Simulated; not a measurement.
**How methods differ on BSiH2F (SMILES B[Si]F)**

BSiH2F: 5 atoms, total charge 0, spin state triplet. As SMILES, `B[Si]F`. The coordinates come from a GFN2-xTB relaxation.

```xyz
5

B     0.2349    0.6857   -0.1241
Si   -0.8900   -0.8075   -0.2937
F    -0.5199   -2.1761    0.5589
H    -0.0003    1.6671   -0.7177
H     1.1753    0.6308    0.5765
```

Each level gives the energy change with the B1–H4 bond stretched from 1.171 to 1.756 Å (eV). The values are calculated.

```csv
level,kind,program,value (eV),less FCI/STO-3G,CPU time (all runs)
U-revPBE/STO-3G,GGA,unnamed code,2.35,+0.01,4 s
UBLYP/STO-3G,GGA,unnamed code,2.33,-0.01,3.9 s
UBHLYP/STO-3G,global hybrid,unnamed code,2.84,+0.50,4.3 s
UPBE0/STO-3G,global hybrid,unnamed code,2.65,+0.31,4.4 s
RPA@PBE/STO-3G,RPA,unnamed code,2.32,-0.02,4.7 s
UMP2/STO-3G,perturbation theory,unnamed code,2.83,+0.49,0.34 s
UCCSD(T)/STO-3G,coupled cluster or CI,unnamed code,2.35,+0.01,0.67 s
UCCSD/STO-3G,coupled cluster or CI,unnamed code,2.37,+0.03,0.64 s
FCI/STO-3G,exact in the basis,unnamed code,2.34,0.00,2.4 min
```

FCI/STO-3G is exact within its basis and frozen core, so for wave-function methods in that basis the difference is their error; functionals converge differently with the basis, so for them it is only a difference. The first shape isn't each level's own minimum. The values span 2.32 to 2.84 eV. Spin contamination of the reference (⟨S²⟩ at least 0.1 too high) touches UMP2/STO-3G, UCCSD(T)/STO-3G, UCCSD/STO-3G. All rows use very small basis sets, so even the best lies far from the true value. Times are those of the runs behind each value, whatever else they computed, on shared processors: orders of magnitude only.

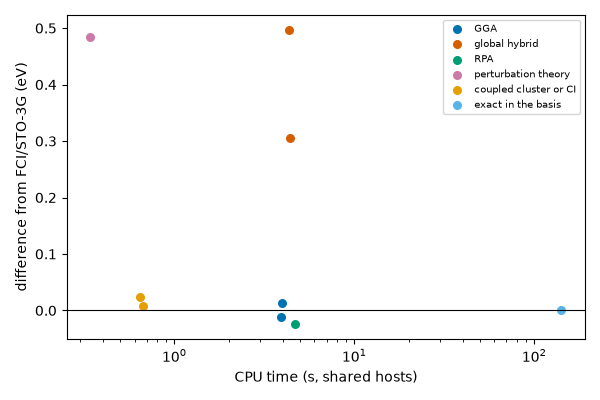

Difference from FCI/STO-3G against processor time, one point a level.

Hardware used for the timed runs behind this: one thread of Arm Neoverse V1. The hosts were shared, and the program was a development build.
